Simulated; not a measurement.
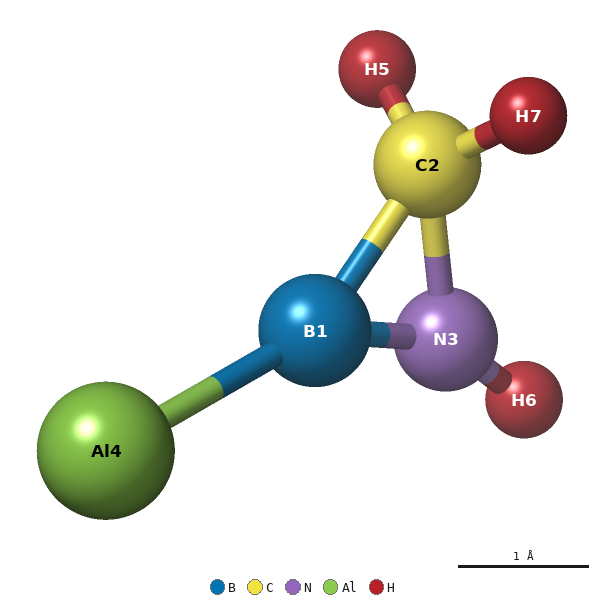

Orthographic view with a scale bar. The computed structure is the end point of a PBE0-D4/def2-TZVP optimisation. No frequency run is at hand to confirm it as a minimum.

Reconstruct the coordinates (Å) as seen: x to the right, y up, z towards the viewer, origin at the mean of the atomic positions.

```xyz
7
CH3AlBN
B   -0.57  -0.49   0.37
C    0.30   0.79  -0.04
N    0.44  -0.56  -0.53
Al  -2.19  -1.42   1.52
H   -0.09   1.53  -0.74
H    1.05  -1.03  -1.18
H    1.08   1.17   0.61
```

Run time: the PBE0-D4/def2-TZVP run behind this (7 atoms in its input) took 24 s on 2 threads of Arm Neoverse V2. The host was shared, and the program was a development build.
